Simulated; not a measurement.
**W(100) + 1 ML Se (hollow) / vacuum / W(100): current against voltage**

Does a monolayer on one electrode make the current depend on the sign of the bias? Case: W(100) + 1 ML Se (hollow) / vacuum / W(100).

Program: an electronic-structure code. Level of theory: plane-wave DFT, PBE, PAW files; relaxation of a short slab with its outermost layers held, in the first sound run; inputs show where later runs differ. Results are calculated unless marked as measured.

### Step 1. The structure

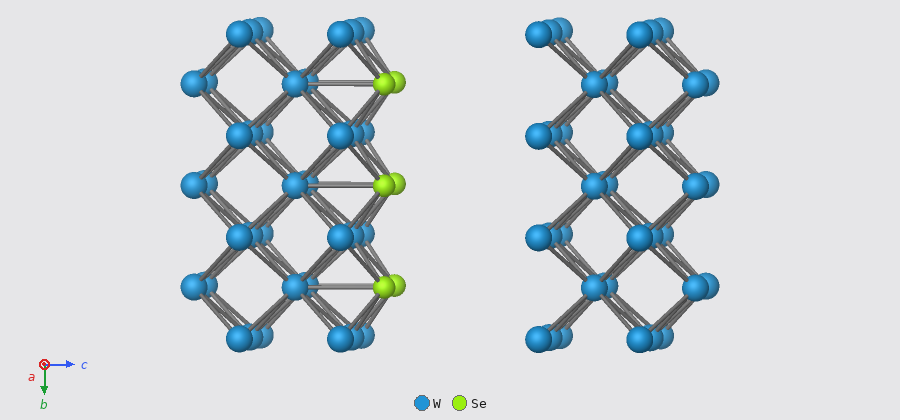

The starting structure, seen from the side, with the c axis across the page (tungsten blue, selenium green). 2×3×1 cells are drawn. Some periodic images of atoms are drawn too.

The cell holds 9 atoms: 8 W and 1 Se. Its edges and angles: a = 3.165 Å, b = 3.165 Å, c = 30.697 Å, α = 90.0°, β = 90.0°, γ = 90.0°. It derives from W. Vacuum lies along c.

### Step 2. Relaxing the junction's middle

The distances at the junction aren't known in advance. A short slab of four layers a side finds them cheaply; its lowest layers are held, and so are the top ones, which fixes the distance between the electrodes.

input.yaml reads:

```yaml
crystal:
  lattice:
    - [3.1648, 0.0, 0.0]
    - [0.0, 3.1648, 0.0]
    - [0.0, 0.0, 30.6967499996]
  atoms:
    - { symbol: W, position: [0.5, 0.5, 0.1954604315] }
    - { symbol: W, position: [0.0, 0.0, 0.2470098626] }
    - { symbol: W, position: [0.5, 0.5, 0.2985592937] }
    - { symbol: W, position: [0.0, 0.0, 0.3501087249] }
    - { symbol: Se, position: [0.5, 0.5, 0.3892773665] }
    - { symbol: W, position: [0.0, 0.0, 0.5521610594] }
    - { symbol: W, position: [0.5, 0.5, 0.6037104905] }
    - { symbol: W, position: [0.0, 0.0, 0.6552599216] }
    - { symbol: W, position: [0.5, 0.5, 0.7068093528] }
kpoints:
  mp_grid: { grid: [8, 8, 1] }
hamiltonian:
  xc: pbe
scf:
  occupations: { method: fermi_dirac, width: 0.1 }
relax:
  f_tol: 0.03
  max_steps: 80
  constraints: [{ sites: [0, 1, 8, 7] }]
output:
  write_potential: true
  write_density: true
  volumetric_format: npy
```

Launch:

```
> dft run input.yaml --threads 4 --pin off --max-ram 15360MiB --backend cpu --events-out ev --progress --plain --runs-dir out
```

Numbers of over 12 decimals in the logs are rounded to 6 here.

Log:

```text
Engine: dft, aarch64-unknown-linux-gnu
Pseudopotentials: kind: paw
Pseudopotential: W, paw, valence charge 14, recommended cutoff 420 eV (normal), W.paw
Pseudopotential: Se, paw, valence charge 16, recommended cutoff 420 eV (normal), Se.paw
Functional definition: PBE
  parameter kappa = 0.804
  parameter beta = 0.066725
  exchange = pbe_x(kappa = kappa, mu = beta*pi^2/3)
  correlation = pbe_c(beta = beta)
Crystal: 9 atoms, lattice volume = 307.457 Å³
Basis set: ecut = 420 eV, 6063 PW (Γ), exchange–correlation on 48×48×432 points (8 copies of the dense FFT grid, shifted against one another)
Bands: 77, of which v1, the nominal top of the filled ones, is band 64 counted from 1 (63 counted from 0)
Symmetry: 8 space group operations
Space group: P4mm (ITA 99), of the structure as read, at distance tolerance 6.7e-5 Å
k-points: 15 of 64
Non-local potential: W, projectors of the file, l = 0: 3, l = 1: 2, l = 2: 2, l = 3: 1
Non-local potential: Se, projectors of the file, l = 0: 2, l = 1: 2, l = 2: 3, l = 3: 1
PAW form: soft (Blöchl's): semilocal exchange-correlation on the pseudo side does not see the compensation charge
PAW one-centre angular grid: W, 590 points (default); XC on 64 Gauss nodes
PAW one-centre angular grid: Se, 590 points (default); XC on 64 Gauss nodes
Initial density: superposition of atomic densities (neutral atoms: chi_scale 0, normalization atom), corrected by the library's trained network
Initial wavefunctions: pseudopotential atomic-orbital guess
Functional: x = pbe(κ = 0.804, μ = 0.219515), c = pbe(β = 0.066725)
SCF iter   1: F=—  HF=-88539.803858 eV  |F-HF|=—  |Δ(HF+E_count)|=         —  Δρ=1.66e-2  dr2=6.63e1  ethr=1.77e-3  ⟨swp⟩=8.1  Hψ=5149  notcnv=0
preconditioner: auto → LDOS  [metal: Δε(μ)=0.026 eV  Ē_g=4.956 eV  σ=0.100 eV  W_gap=0.07  n_scr=74 (ndim 8)  ℏωp=15.6 eV  f_vac=0.426  D(μ)=8.48/eV (n_scr^D=64)  β→1.0]
SCF iter   2: F=—  HF=-88539.396117 eV  |F-HF|=—  |Δ(HF+E_count)|=   4.08e-1  Δρ=5.50e-3  dr2=9.95e-1  ethr=1.77e-3  ⟨swp⟩=2.5  Hψ=1662  notcnv=0
SCF iter   3: F=—  HF=-88539.371746 eV  |F-HF|=—  |Δ(HF+E_count)|=   2.44e-2  Δρ=1.90e-3  dr2=4.96e-2  ethr=7.77e-4  ⟨swp⟩=2.5  Hψ=1675  notcnv=0
SCF iter   4: F=—  HF=-88539.366830 eV  |F-HF|=—  |Δ(HF+E_count)|=   4.92e-3  Δρ=3.41e-4  dr2=1.48e-3  ethr=3.88e-5  ⟨swp⟩=2.6  Hψ=1773  notcnv=0
SCF iter   5: F=—  HF=-88539.367323 eV  |F-HF|=—  |Δ(HF+E_count)|=   4.93e-4  Δρ=1.44e-4  dr2=1.38e-4  ethr=1.16e-6  ⟨swp⟩=2.4  Hψ=1617  notcnv=0
SCF iter   6: F=—  HF=-88539.367371 eV  |F-HF|=—  |Δ(HF+E_count)|=   4.82e-5  Δρ=5.32e-5  dr2=2.78e-5  ethr=1.08e-7  ⟨swp⟩=2.0  Hψ=1565  notcnv=0
SCF iter   7: F=-88539.367375 eV  HF=-88539.367376 eV  |F-HF|=7.40e-7  |Δ(HF+E_count)|=   4.71e-6  Δρ=1.45e-5  dr2=2.09e-6  ethr=1.76e-8  ⟨swp⟩=14.0  Hψ=12002  notcnv=0
SCF 1 converged in 7 iterations: F = -88539.367375 eV  dr2 = 2.09e-6
  greatest PAW one-centre occupation: 1.000 electrons in one spin orbital (limit 2), on the Se atom at site 4 (counted from 0), in its partial waves of l = 2
relax step   1: F+E_penalty+E_count = -88539.36737527 eV  Δ(F+E_penalty+E_count) = +0.000e0 eV  max|allowed force component| = 2.181e0 eV/Å  Δτ_max = 0.0000 Å  (7 SCF iters, dr2 threshold 2.25e-5 eV, accepted)
Initial density: handed on by an earlier stage of this run
Initial wavefunctions: those handed on with the density
iter 1 solved again at ethr=2.63e-3 eV; its pass at ethr=3.10e-3 eV (dr2=3.37e0 eV) is discarded
SCF iter   1: F=—  HF=-88539.776071 eV  |F-HF|=—  |Δ(HF+E_count)|=         —  Δρ=1.38e-2  dr2=3.42e0  ethr=2.63e-3  ⟨swp⟩=1.0  Hψ=4524  notcnv=0
preconditioner: auto → LDOS  [metal: Δε(μ)=0.043 eV  Ē_g=4.974 eV  σ=0.100 eV  W_gap=0.11  n_scr=74 (ndim 8)  ℏωp=15.6 eV  f_vac=0.425  D(μ)=9.40/eV (n_scr^D=74)  β→1.0]
SCF iter   2: F=—  HF=-88539.664459 eV  |F-HF|=—  |Δ(HF+E_count)|=   1.12e-1  Δρ=5.26e-3  dr2=4.52e-1  ethr=2.63e-3  ⟨swp⟩=2.5  Hψ=2011  notcnv=0
SCF iter   3: F=—  HF=-88539.637144 eV  |F-HF|=—  |Δ(HF+E_count)|=   2.73e-2  Δρ=1.63e-3  dr2=2.46e-2  ethr=3.53e-4  ⟨swp⟩=2.0  Hψ=1857  notcnv=0
SCF iter   4: F=—  HF=-88539.633555 eV  |F-HF|=—  |Δ(HF+E_count)|=   3.59e-3  Δρ=3.29e-4  dr2=6.61e-4  ethr=1.92e-5  ⟨swp⟩=2.9  Hψ=1830  notcnv=0
SCF iter   5: F=—  HF=-88539.633519 eV  |F-HF|=—  |Δ(HF+E_count)|=   3.60e-5  Δρ=1.04e-4  dr2=9.00e-5  ethr=7.81e-8  ⟨swp⟩=13.4  Hψ=12790  notcnv=0
SCF iter   6: F=-88539.633530 eV  HF=-88539.633539 eV  |F-HF|=8.99e-6  |Δ(HF+E_count)|=   2.01e-5  Δρ=3.76e-5  dr2=1.57e-5  ethr=7.03e-8  ⟨swp⟩=13.6  Hψ=11731  notcnv=0
SCF 2 converged in 6 iterations: F = -88539.633530 eV  dr2 = 1.57e-5
relax step   2: F+E_penalty+E_count = -88539.63352974 eV  Δ(F+E_penalty+E_count) = -2.662e-1 eV  max|allowed force component| = 1.918e0 eV/Å  Δτ_max = 0.1943 Å  (6 SCF iters, dr2 threshold 1.00e-4 eV, accepted)
iter 1 solved again at ethr=5.72e-4 eV; its pass at ethr=3.10e-3 eV (dr2=7.32e-1 eV) is discarded
SCF iter   1: F=—  HF=-88539.849383 eV  |F-HF|=—  |Δ(HF+E_count)|=         —  Δρ=7.68e-3  dr2=7.40e-1  ethr=5.72e-4  ⟨swp⟩=1.5  Hψ=4223  notcnv=0
preconditioner: auto → LDOS  [metal: Δε(μ)=0.025 eV  Ē_g=4.859 eV  σ=0.100 eV  W_gap=0.06  n_scr=74 (ndim 8)  ℏωp=15.6 eV  f_vac=0.418  D(μ)=10.35/eV (n_scr^D=84)  β→1.0]
SCF iter   2: F=—  HF=-88539.817193 eV  |F-HF|=—  |Δ(HF+E_count)|=   3.22e-2  Δρ=2.58e-3  dr2=4.89e-2  ethr=5.72e-4  ⟨swp⟩=2.3  Hψ=1607  notcnv=0
SCF iter   3: F=—  HF=-88539.811702 eV  |F-HF|=—  |Δ(HF+E_count)|=   5.49e-3  Δρ=1.16e-3  dr2=1.52e-2  ethr=3.82e-5  ⟨swp⟩=2.5  Hψ=2001  notcnv=0
SCF iter   4: F=—  HF=-88539.809723 eV  |F-HF|=—  |Δ(HF+E_count)|=   1.98e-3  Δρ=2.91e-4  dr2=9.09e-4  ethr=1.19e-5  ⟨swp⟩=2.1  Hψ=1589  notcnv=0
SCF iter   5: F=—  HF=-88539.809616 eV  |F-HF|=—  |Δ(HF+E_count)|=   1.07e-4  Δρ=7.20e-5  dr2=7.80e-5  ethr=7.10e-7  ⟨swp⟩=2.0  Hψ=1609  notcnv=0
SCF iter   6: F=-88539.809613 eV  HF=-88539.809616 eV  |F-HF|=3.16e-6  |Δ(HF+E_count)|=   6.62e-7  Δρ=1.99e-5  dr2=4.90e-6  ethr=6.09e-8  ⟨swp⟩=14.4  Hψ=12299  notcnv=0
SCF 3 converged in 6 iterations: F = -88539.809613 eV  dr2 = 4.90e-6
relax step   3: F+E_penalty+E_count = -88539.80961256 eV  Δ(F+E_penalty+E_count) = -1.761e-1 eV  max|allowed force component| = 3.219e-1 eV/Å  Δτ_max = 0.1348 Å  (6 SCF iters, dr2 threshold 1.00e-4 eV, accepted)
[...]
relax step   4: F+E_penalty+E_count = -88539.81533631 eV  Δ(F+E_penalty+E_count) = -5.724e-3 eV  max|allowed force component| = 8.795e-2 eV/Å  Δτ_max = 0.0588 Å  (5 SCF iters, dr2 threshold 6.48e-6 eV, accepted)
SCF iter   1: F=—  HF=-88539.816345 eV  |F-HF|=—  |Δ(HF+E_count)|=         —  Δρ=6.44e-4  dr2=1.26e-2  ethr=8.46e-5  ⟨swp⟩=2.0  Hψ=2028  notcnv=0
preconditioner: auto → LDOS  [metal: Δε(μ)=0.038 eV  Ē_g=4.869 eV  σ=0.100 eV  W_gap=0.09  n_scr=74 (ndim 8)  ℏωp=15.6 eV  f_vac=0.419  D(μ)=10.04/eV (n_scr^D=74)  β→1.0]
SCF iter   2: F=—  HF=-88539.816037 eV  |F-HF|=—  |Δ(HF+E_count)|=   3.08e-4  Δρ=1.86e-4  dr2=5.42e-4  ethr=9.88e-6  ⟨swp⟩=1.5  Hψ=1362  notcnv=0
SCF iter   3: F=—  HF=-88539.815984 eV  |F-HF|=—  |Δ(HF+E_count)|=   5.27e-5  Δρ=7.91e-5  dr2=8.25e-5  ethr=4.24e-7  ⟨swp⟩=2.0  Hψ=1666  notcnv=0
SCF iter   4: F=—  HF=-88539.816339 eV  |F-HF|=—  |Δ(HF+E_count)|=   3.55e-4  Δρ=1.42e-5  dr2=1.79e-6  ethr=6.45e-8  ⟨swp⟩=2.0  Hψ=1670  notcnv=0
SCF iter   5: F=—  HF=-88539.816339 eV  |F-HF|=—  |Δ(HF+E_count)|=   2.36e-7  Δρ=4.98e-6  dr2=2.58e-7  ethr=7.81e-11  ⟨swp⟩=12.9  Hψ=10169  notcnv=0
SCF iter   6: F=-88539.816339 eV  HF=-88539.816339 eV  |F-HF|=1.79e-8  |Δ(HF+E_count)|=   1.61e-8  Δρ=1.88e-6  dr2=3.24e-8  ethr=7.81e-11  ⟨swp⟩=11.0  Hψ=8360  notcnv=0
SCF 5 converged in 6 iterations: F = -88539.816339 eV  dr2 = 3.24e-8
relax step   5: F+E_penalty+E_count = -88539.81633899 eV  Δ(F+E_penalty+E_count) = -1.003e-3 eV  max|allowed force component| = 7.650e-3 eV/Å  Δτ_max = 0.0160 Å  (6 SCF iters, accepted)
NSCF: frozen V_eff on 15 k-points
the band table was solved once a step of the walk had ended and its energy, with any forces and stress, was formed, with the checks that follow a solve (5266 applications of the Hamiltonian). They found nothing against the state; the energy, forces and stress were not computed again (output.eigenvalues in the input reference)
WARN: The output density's exchange-correlation potential varies sharply where the density is thin. Do not read a vacuum level from v_tot or v_xc, or from such a field of the output density. On a cell that repeats whose density bears no net charge and no dipole along the vacuum's axis use v_es (v_loc + v_h of the components); under efield.dipole_correction with no amplitude use v_es + v_field, which holds any externa [...]
SCF converged after 6 iterations
Free energy (F): -88539.816339 eV
Harris-Foulkes:  -88539.816339 eV  (|F-HF|=1.79e-8)
Internal energy: -88539.489319 eV  (E = F + TS)
E sigma→0 (E₀):  -88539.652829 eV
Entropy (-TS):   -0.327020 eV (-36.336 meV/atom)
Fermi energy:    7.999354 eV
--- Per-component energies (eV) ---
  E_band       = -2653.749599
  E_kinetic    = 3700.230406
  E_local      = -130672.786074  (includes V_loc(G=0)·N_el)
  E_nonlocal   = -581.047910
  E_hartree    = 63837.833884
  E_xc         = -2227.461307
  E_vxc        = -1992.409051  (∫ρ·V_xc dr)
  E_paw        = -70413.077863  (= ΣΔE_a)
  E_vpaw       = -783.436361  (= ΣTr[D̂ρ^β])
  E_aug_tail   = -0.001071  (compensation charges beyond the density's cutoff)
  E_ewald      = 47816.820617
  E_smearing   = -0.327020  (= −TS)
  E_closure    = 0.000000  (closes the sum)
  Σ components = -88539.816339   (vs F -88539.816339, Δ=0.00e0)
--- Forces (eV/Å), atoms counted from 1 ---
  atom   1  W     -0.00000000     0.00000000     1.53888241
  atom   2  W     -0.00000000     0.00000000    -1.47893469
  atom   3  W     -0.00000000     0.00000000     0.00765000
  atom   4  W      0.00000000     0.00000000    -0.00061754
  atom   5  Se    -0.00000000     0.00000000    -0.00316022
  atom   6  W      0.00000000     0.00000000     0.00156206
  atom   7  W      0.00000000     0.00000000    -0.00361981
  atom   8  W     -0.00000000     0.00000000     1.72065120
  atom   9  W      0.00000000     0.00000000    -1.78228539
  max |Σ_I F_I| component: 1.28e-4 eV/Å
--- Band table (eV; the first three rows and the last of 15) ---
  k-point 0: bands = [... 60 lower, 7.4758, 7.6739, 7.7323, 7.8312, 7.8312, 7.8458, 7.8458, 8.3220, ... 9 higher]
  k-point 1: bands = [... 60 lower, 7.4441, 7.5119, 7.7514, 7.8598, 8.0345, 8.0549, 8.1399, 8.3208, ... 9 higher]
  k-point 2: bands = [... 60 lower, 7.1614, 7.4166, 7.5724, 7.8134, 7.9383, 7.9810, 8.4854, 8.7053, ... 9 higher]
  k-point 14: bands = [... 60 lower, 8.6088, 9.6209, 9.6209, 9.6606, 9.9443, 10.0073, 10.0286, 10.0387, ... 9 higher]
--- Relaxed structure (5 steps of the walk, 5 accepted, 0 SCFs on fresh bases) ---
  F+E_penalty+E_count = -88539.81633899 eV   max|allowed force component| = 7.650e-3 eV/Å
  atoms:
    - { symbol: W, position: [0.5, 0.5, 0.1954604315] }
    - { symbol: W, position: [0.0, 0.0, 0.2470098626] }
    - { symbol: W, position: [0.5, 0.5, 0.297480] }
    - { symbol: W, position: [0, 0.0, 0.351762] }
    - { symbol: Se, position: [0.5, 0.5, 0.398878] }
    - { symbol: W, position: [0, 0.0, 0.554769] }
    - { symbol: W, position: [0.5, 0.5, 0.600684] }
    - { symbol: W, position: [0.0, 0.0, 0.6552599216] }
    - { symbol: W, position: [0.5, 0.5, 0.7068093528] }
```

Wall time 44 s (4 threads of Arm Neoverse V2, shared host); peak memory 0.91 GiB.

Step by step:

| step | energy less that of the first step (eV) | largest force component (eV/Å) |
| --- | --- | --- |
| 1 | 0.0000 | 2.1809 |
| 2 | -0.2662 | 1.9183 |
| 3 | -0.4422 | 0.3219 |
| 4 | -0.4480 | 0.0879 |
| 5 | -0.4490 | 0.0076 |

Forces are held to the 8 operations that the run works with; a distortion that breaks them can't arise in this run.

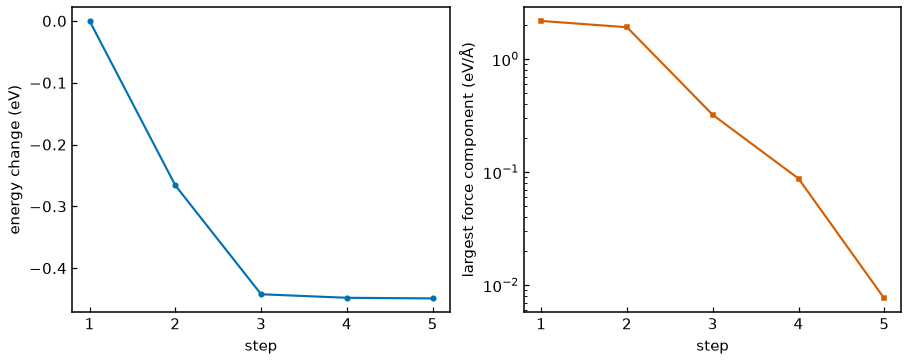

Energy and largest force along the relaxation.

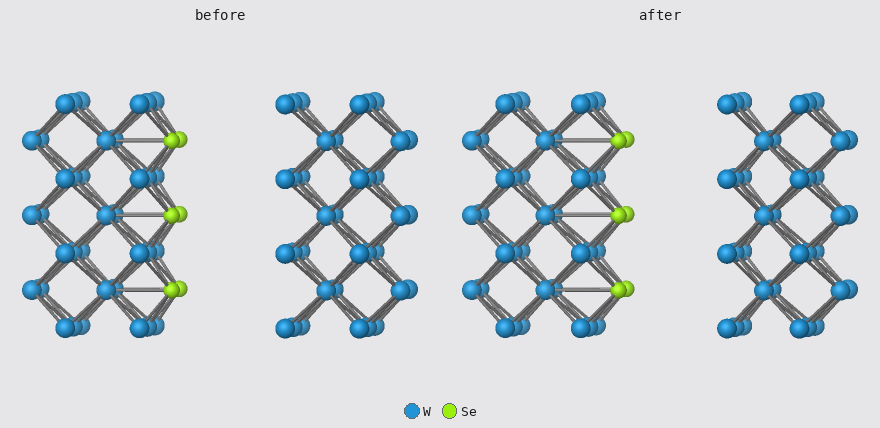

The structure before and after the relaxation, drawn at the same scale.

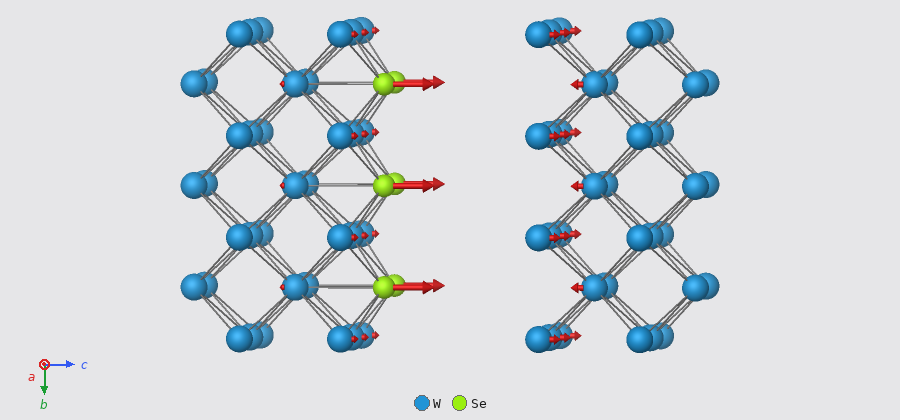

Displacements in the relaxation, exaggerated; the longest in the cell stands for 0.29 Å. 2×3×1 cells are drawn. Some periodic images of atoms are drawn too.

The atoms that moved most (Å):

| atom | dx | dy | dz | length |
| --- | --- | --- | --- | --- |
| Se5 | 0.000 | 0.000 | 0.295 | 0.295 |
| W7 | 0.000 | 0.000 | -0.093 | 0.093 |
| W6 | 0.000 | 0.000 | 0.080 | 0.080 |
| W4 | 0.000 | 0.000 | 0.051 | 0.051 |
| W3 | 0.000 | 0.000 | -0.033 | 0.033 |

This step gave:

```
free energy             : -88539.8163 eV
energy at zero smearing : -88539.6528 eV
Fermi energy            : 7.999 eV
```

The largest force component on a free atom ends at 0.0076 eV/Å, under the tolerance of 0.03, after 5 steps.

(Continued in part 2 of 2.)

[Logs are printed without paths, hosts, clocks, repeated set-up lines and the standing remarks that a program may print on its own settings, such as how far it seeks lower states.]

[Hosts, paths, dates, database ids (printed as entryN), source tags and the programs' standing remarks are cut or masked in the printed files.]
